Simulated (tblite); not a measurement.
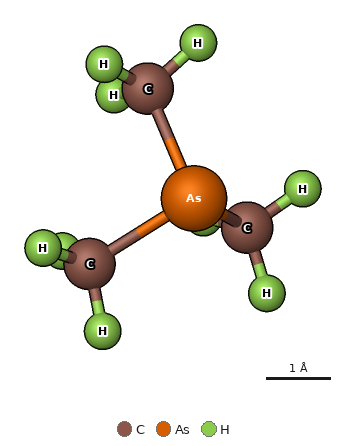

The input geometry (ball-and-stick view, seen at a tilt). Bond lengths as drawn: As–C 1.98 Å and C–H 1.09 Å.

Geometry relaxation of C3H9As

C3H9As, computed with GFN2-xTB, R-SCC (tblite 0.8.0).

The geometry comes from this level: GFN2-xTB.

### Input file (calc.py)
```python
import json
import numpy as np
from tblite.interface import Calculator
from tblite.interface import symbols_to_numbers
from scipy.optimize import minimize

symbols = list(map(str, np.loadtxt("start.xyz", skiprows=2, usecols=0, dtype=str, ndmin=1)))
numbers = np.array(symbols_to_numbers(symbols))
positions = np.loadtxt("start.xyz", skiprows=2, usecols=(1, 2, 3), ndmin=2) / 0.5291772

calculator = Calculator("GFN2-xTB", numbers, positions, charge=0, uhf=0)
calculator.set("verbosity", 0)
calculator.set("accuracy", 0.01)
last, frames, energies, grads = [None], [], [], []

def fun(x):
    calculator.update(x.reshape(-1, 3))
    last[0] = calculator.singlepoint(last[0])
    return float(last[0].get('energy')), last[0].get('gradient').ravel()

def show(x):
    e, g = fun(x)
    frames.append(x.reshape(-1, 3).tolist())
    energies.append(e)
    grads.append(g.reshape(-1, 3).tolist())
    print(f"{len(energies) - 1:4d} {e:16.9f} {np.abs(g).max():12.3e} {np.linalg.norm(g):12.3e}")

print("step      energy/Eh       max grad     grad norm")
show(positions.ravel())
opt = minimize(fun, positions.ravel(), jac=True, method="BFGS", callback=show, options={"gtol": 3e-05, "maxiter": 500})
print("converged:", opt.success, "-", opt.message)
fun(opt.x)
wfn = last[0]
final = opt.x.reshape(-1, 3)
print("final geometry (angstrom)")
for s, p in zip(symbols, final * 0.529177210903):
    print(f"{s:<2} {p[0]:12.6f} {p[1]:12.6f} {p[2]:12.6f}")
print(f"E(total): {wfn.get('energy'):.8f} Eh")
eps = np.atleast_2d(wfn.get("orbital-energies")) * 27.211386
occ = np.atleast_2d(wfn.get("orbital-occupations"))
filled = occ.sum(axis=0) if eps.shape[0] == 1 else occ[0]
homo = np.nonzero(filled > 0.5)[0].max()
print("  MO   occupation   energy/eV")
for i in range(max(0, homo - 4), min(eps.shape[1], homo + 5)):
    print(f"{i + 1:4d} {filled[i]:10.4f} {eps[0, i]:12.4f}")
mu = wfn.get("dipole") * 2.541746
print(f"|mu|: {np.linalg.norm(mu):.4f} D, components " + " ".join(f"{c:.4f}" for c in mu))
q = wfn.get("charges")
print("Charges:", " ".join(f"{s}{i + 1}={c:+.4f}" for i, (s, c) in enumerate(zip(symbols, q))))
out = {k: np.asarray(wfn.get(k)).tolist() for k in ("energy", "gradient", "charges", "dipole", "orbital-energies", "orbital-occupations")}
out.update(symbols=symbols, positions=(positions * 0.529177210903).tolist(), final=final.tolist(), frames=frames, step_energies=energies, grads=grads, success=bool(opt.success))
json.dump(out, open("results.json", "w"))
```

### File start.xyz
```
13

C     -0.575580     1.431920    -0.717090
As     0.611830    -0.141310    -0.850270
C      1.414590     0.035050     0.945860
C     -0.746520    -1.487950    -0.357450
H      0.006280     2.351040    -0.771110
H     -1.127040     1.421720     0.221660
H     -1.288220     1.435700    -1.540680
H      0.644410     0.172190     1.703440
H      1.989810    -0.857160     1.189640
H      2.090260     0.888770     0.975450
H     -0.272350    -2.448440    -0.159900
H     -1.456050    -1.623610    -1.172310
H     -1.291410    -1.177910     0.532770
```

Launch command:
```bash
python calc.py
```

### What the program printed
```
step      energy/Eh       max grad     grad norm
   0    -13.359414343    2.651e-04    6.563e-04
   1    -13.359414693    1.683e-04    4.376e-04
   2    -13.359415061    1.299e-04    3.117e-04
   3    -13.359415178    1.112e-04    2.947e-04
   4    -13.359415346    9.816e-05    2.377e-04
   5    -13.359415445    9.953e-05    2.080e-04
   6    -13.359415511    7.599e-05    1.917e-04
   7    -13.359415577    5.304e-05    1.694e-04
   8    -13.359415621    5.381e-05    1.418e-04
   9    -13.359415652    3.979e-05    1.223e-04
  10    -13.359415678    4.904e-05    1.175e-04
  11    -13.359415702    4.205e-05    1.133e-04
  12    -13.359415723    3.761e-05    9.856e-05
  13    -13.359415738    3.095e-05    8.843e-05
  14    -13.359415753    3.051e-05    1.000e-04
  15    -13.359415776    4.736e-05    1.347e-04
  16    -13.359415815    6.225e-05    1.750e-04
  17    -13.359415874    7.078e-05    1.979e-04
  18    -13.359415935    5.795e-05    1.648e-04
  19    -13.359415965    4.185e-05    1.086e-04
  20    -13.359415984    3.694e-05    8.846e-05
  21    -13.359415997    3.512e-05    9.413e-05
  22    -13.359416013    3.175e-05    9.194e-05
  23    -13.359416026    2.254e-05    6.901e-05
converged: True - Optimization terminated successfully.
final geometry (angstrom)
C     -0.575297     1.431071    -0.717759
As     0.612157    -0.140921    -0.850969
C      1.413819     0.034344     0.945002
C     -0.745555    -1.486666    -0.356499
H      0.006937     2.350064    -0.770481
H     -1.126580     1.420154     0.221330
H     -1.287912     1.436556    -1.541445
H      0.641880     0.171175     1.700823
H      1.988962    -0.857475     1.190328
H      2.088460     0.888855     0.975746
H     -0.270892    -2.447421    -0.161684
H     -1.457257    -1.621852    -1.169819
H     -1.288712    -1.177874     0.535437
E(total): -13.35941603 Eh
  MO   occupation   energy/eV
   9     2.0000     -12.5763
  10     2.0000     -12.4745
  11     2.0000     -11.1889
  12     2.0000     -11.1886
  13     2.0000     -10.1572
  14     0.0000      -3.1421
  15     0.0000      -3.1412
  16     0.0000       0.9217
  17     0.0000       3.1486
|mu|: 1.7606 D, components -1.0193 0.2347 1.4162
Charges: C1=-0.1336 As2=+0.0640 C3=-0.1336 C4=-0.1336 H5=+0.0366 H6=+0.0391 H7=+0.0366 H8=+0.0391 H9=+0.0366 H10=+0.0366 H11=+0.0366 H12=+0.0365 H13=+0.0391
```

### Trajectory as extended XYZ (Å, eV, eV/Å), 8 of the 24 frames kept, from step=0 to step=23
```
13
Properties=species:S:1:pos:R:3:forces:R:3 step=0 energy=-363.52818
C    -0.5756    1.4319   -0.7171    0.0038  -0.0136  -0.0087
As    0.6118   -0.1413   -0.8503   -0.0037   0.0120   0.0110
C     1.4146    0.0350    0.9459    0.0002  -0.0090  -0.0068
C    -0.7465   -1.4880   -0.3574    0.0118   0.0089   0.0063
H     0.0063    2.3510   -0.7711    0.0015  -0.0037   0.0004
H    -1.1270    1.4217    0.2217   -0.0004  -0.0006   0.0053
H    -1.2882    1.4357   -1.5407   -0.0015   0.0035  -0.0020
H     0.6444    0.1722    1.7034   -0.0011  -0.0003  -0.0043
H     1.9898   -0.8572    1.1896   -0.0003  -0.0002   0.0037
H     2.0903    0.8888    0.9755   -0.0028   0.0015  -0.0019
H    -0.2723   -2.4484   -0.1599    0.0006   0.0034  -0.0044
H    -1.4561   -1.6236   -1.1723   -0.0037  -0.0016  -0.0028
H    -1.2914   -1.1779    0.5328   -0.0042  -0.0002   0.0042
13
Properties=species:S:1:pos:R:3:forces:R:3 step=3 energy=-363.52821
C    -0.5755    1.4314   -0.7173   -0.0041   0.0029   0.0028
As    0.6117   -0.1408   -0.8498    0.0024  -0.0011  -0.0026
C     1.4146    0.0347    0.9456    0.0006   0.0009   0.0022
C    -0.7462   -1.4875   -0.3573   -0.0038   0.0019  -0.0001
H     0.0063    2.3507   -0.7711    0.0002  -0.0057  -0.0001
H    -1.1270    1.4217    0.2218    0.0020  -0.0013  -0.0022
H    -1.2883    1.4359   -1.5408   -0.0004   0.0009  -0.0011
H     0.6444    0.1721    1.7031   -0.0009  -0.0011  -0.0033
H     1.9898   -0.8572    1.1899    0.0007  -0.0019   0.0022
H     2.0901    0.8888    0.9753   -0.0027  -0.0013  -0.0016
H    -0.2723   -2.4482   -0.1601    0.0024   0.0043  -0.0024
H    -1.4561   -1.6236   -1.1723    0.0042   0.0024   0.0049
H    -1.2916   -1.1779    0.5330   -0.0005  -0.0008   0.0012
13
Properties=species:S:1:pos:R:3:forces:R:3 step=7 energy=-363.52822
C    -0.5759    1.4313   -0.7174    0.0025  -0.0021  -0.0011
As    0.6119   -0.1407   -0.8499   -0.0016  -0.0017  -0.0009
C     1.4147    0.0345    0.9456   -0.0011  -0.0006  -0.0018
C    -0.7462   -1.4870   -0.3569    0.0015   0.0002   0.0004
H     0.0065    2.3500   -0.7711    0.0018   0.0024   0.0001
H    -1.1269    1.4214    0.2218   -0.0019  -0.0010   0.0009
H    -1.2885    1.4361   -1.5410   -0.0010  -0.0001   0.0002
H     0.6441    0.1720    1.7026   -0.0021  -0.0008   0.0000
H     1.9899   -0.8575    1.1903   -0.0002   0.0007   0.0005
H     2.0897    0.8887    0.9751    0.0009   0.0004   0.0006
H    -0.2718   -2.4475   -0.1606    0.0027  -0.0001   0.0010
H    -1.4558   -1.6233   -1.1718   -0.0026   0.0023  -0.0017
H    -1.2918   -1.1780    0.5333    0.0011   0.0004   0.0018
13
Properties=species:S:1:pos:R:3:forces:R:3 step=10 energy=-363.52822
C    -0.5758    1.4312   -0.7174    0.0007   0.0004   0.0005
As    0.6118   -0.1409   -0.8501   -0.0001   0.0016   0.0014
C     1.4146    0.0344    0.9456   -0.0009   0.0006  -0.0007
C    -0.7461   -1.4869   -0.3569   -0.0009  -0.0007  -0.0007
H     0.0067    2.3500   -0.7711   -0.0007  -0.0007   0.0004
H    -1.1270    1.4213    0.2218    0.0012  -0.0007  -0.0025
H    -1.2886    1.4361   -1.5410    0.0009   0.0000   0.0011
H     0.6438    0.1718    1.7025    0.0000  -0.0006  -0.0018
H     1.9899   -0.8575    1.1904   -0.0008   0.0009  -0.0003
H     2.0896    0.8887    0.9751   -0.0011  -0.0012   0.0005
H    -0.2714   -2.4473   -0.1606    0.0003  -0.0004   0.0004
H    -1.4559   -1.6229   -1.1718   -0.0006   0.0008   0.0013
H    -1.2917   -1.1780    0.5336    0.0021  -0.0001   0.0003
13
Properties=species:S:1:pos:R:3:forces:R:3 step=13 energy=-363.52822
C    -0.5757    1.4311   -0.7174   -0.0006   0.0008  -0.0004
As    0.6118   -0.1409   -0.8501    0.0014   0.0000  -0.0014
C     1.4145    0.0344    0.9454    0.0001  -0.0002   0.0007
C    -0.7461   -1.4868   -0.3568    0.0008   0.0000   0.0005
H     0.0068    2.3499   -0.7711   -0.0002   0.0003   0.0005
H    -1.1269    1.4211    0.2216    0.0004  -0.0002   0.0006
H    -1.2885    1.4362   -1.5409    0.0009   0.0000  -0.0006
H     0.6436    0.1717    1.7022   -0.0011   0.0002  -0.0003
H     1.9898   -0.8574    1.1905   -0.0006  -0.0004  -0.0008
H     2.0895    0.8886    0.9751   -0.0006   0.0006   0.0003
H    -0.2712   -2.4472   -0.1606   -0.0015  -0.0002  -0.0009
H    -1.4560   -1.6226   -1.1717   -0.0005  -0.0008   0.0016
H    -1.2914   -1.1781    0.5338    0.0016  -0.0002   0.0003
13
Properties=species:S:1:pos:R:3:forces:R:3 step=16 energy=-363.52822
C    -0.5756    1.4312   -0.7175    0.0018  -0.0026  -0.0002
As    0.6119   -0.1408   -0.8504   -0.0006  -0.0010  -0.0008
C     1.4143    0.0344    0.9453   -0.0005   0.0001  -0.0010
C    -0.7460   -1.4868   -0.3568    0.0024   0.0022  -0.0005
H     0.0068    2.3499   -0.7709    0.0010   0.0027   0.0001
H    -1.1268    1.4208    0.2215   -0.0010   0.0001   0.0030
H    -1.2884    1.4362   -1.5409   -0.0012   0.0005  -0.0032
H     0.6431    0.1715    1.7018   -0.0015   0.0004   0.0011
H     1.9896   -0.8573    1.1905    0.0003  -0.0019  -0.0001
H     2.0892    0.8886    0.9752    0.0004   0.0019   0.0006
H    -0.2711   -2.4471   -0.1608   -0.0003  -0.0024  -0.0011
H    -1.4563   -1.6224   -1.1712   -0.0011  -0.0010   0.0001
H    -1.2908   -1.1781    0.5341    0.0003   0.0009   0.0021
13
Properties=species:S:1:pos:R:3:forces:R:3 step=20 energy=-363.52823
C    -0.5753    1.4311   -0.7177   -0.0008   0.0004  -0.0002
As    0.6123   -0.1408   -0.8510   -0.0013  -0.0007   0.0008
C     1.4139    0.0343    0.9451    0.0004   0.0002   0.0001
C    -0.7455   -1.4866   -0.3566   -0.0011  -0.0014   0.0008
H     0.0069    2.3501   -0.7705   -0.0005  -0.0009  -0.0003
H    -1.1266    1.4202    0.2214    0.0002   0.0003  -0.0006
H    -1.2880    1.4364   -1.5413    0.0006   0.0010  -0.0004
H     0.6419    0.1712    1.7009    0.0013  -0.0002   0.0002
H     1.9891   -0.8575    1.1903   -0.0004   0.0003   0.0004
H     2.0886    0.8888    0.9756   -0.0003   0.0002   0.0005
H    -0.2710   -2.4473   -0.1613    0.0006  -0.0007  -0.0019
H    -1.4572   -1.6219   -1.1700    0.0004   0.0003  -0.0001
H    -1.2891   -1.1780    0.5352    0.0008   0.0012   0.0006
13
Properties=species:S:1:pos:R:3:forces:R:3 step=23 energy=-363.52823
C    -0.5753    1.4311   -0.7178   -0.0009   0.0009  -0.0005
As    0.6122   -0.1409   -0.8510    0.0008   0.0003  -0.0003
C     1.4138    0.0343    0.9450    0.0002  -0.0002   0.0009
C    -0.7456   -1.4867   -0.3565   -0.0003  -0.0008   0.0004
H     0.0069    2.3501   -0.7705    0.0001  -0.0011  -0.0001
H    -1.1266    1.4202    0.2213   -0.0005   0.0004  -0.0011
H    -1.2879    1.4366   -1.5414    0.0004   0.0004   0.0005
H     0.6419    0.1712    1.7008    0.0005   0.0000   0.0006
H     1.9890   -0.8575    1.1903    0.0001   0.0008   0.0000
H     2.0885    0.8889    0.9758   -0.0001  -0.0004  -0.0002
H    -0.2709   -2.4474   -0.1617   -0.0005   0.0003  -0.0005
H    -1.4573   -1.6219   -1.1698   -0.0004   0.0005   0.0005
H    -1.2887   -1.1779    0.5354    0.0006  -0.0012  -0.0002
```

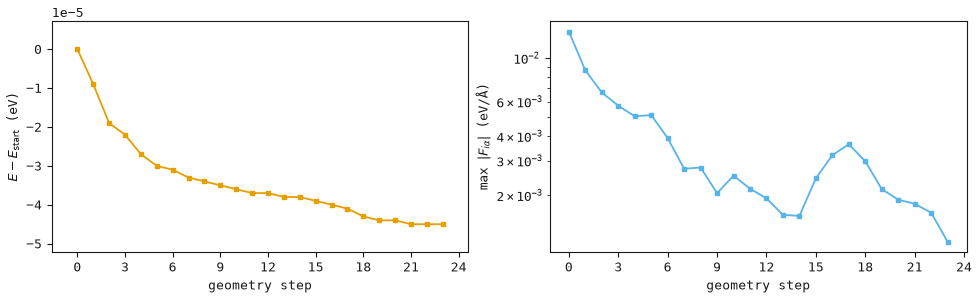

Progress of the relaxation, step by step (steps are counted from 0). The energy falls by next to nothing (0.0 eV) in 23 geometry steps. Largest force component: 0.014 eV/Å at the start, 0.0012 eV/Å at the end. No atom moves by more than 0.005 Å after the best rigid fit.

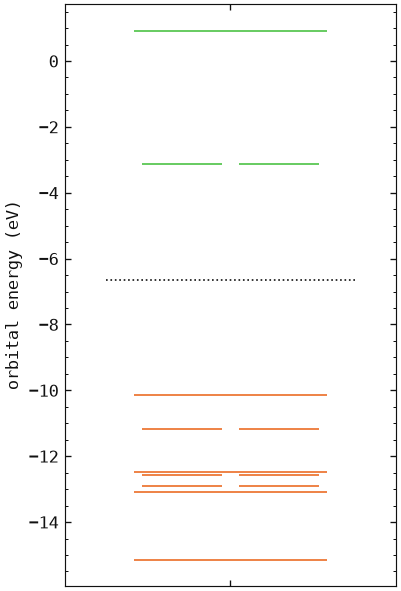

Orbital energies near the frontier; the dotted line parts filled from empty levels, and levels within 0.02 eV of each other stand side by side. Highest filled −10.16 eV, lowest empty −3.14 eV, 7.02 eV apart.

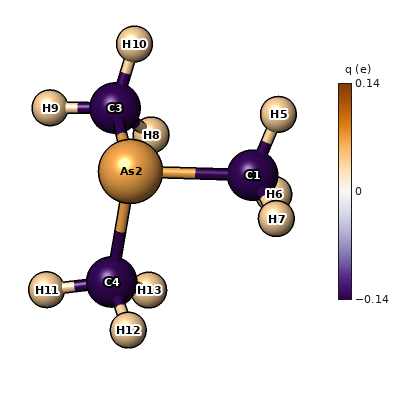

Mulliken charges, as the colour of each atom (ball-and-stick view, seen at a tilt; atoms are numbered from 1 in the order of the input). By element: C −0.13, As +0.06 and H +0.04 e.

### Summary

- outcome: converged
- total energy: −13.359416 hartree
- basis functions: 30
- largest force: 0.001 eV/Å
- HOMO: −10.16 eV
- LUMO: −3.14 eV
- dipole moment: 1.76 D
- hardware: 1 thread of Intel Xeon @ 2.50GHz (Skylake/Cascade Lake), 189 GiB of memory available, shared host
- wall time: 1.8 s
- peak memory: 0.08 GiB
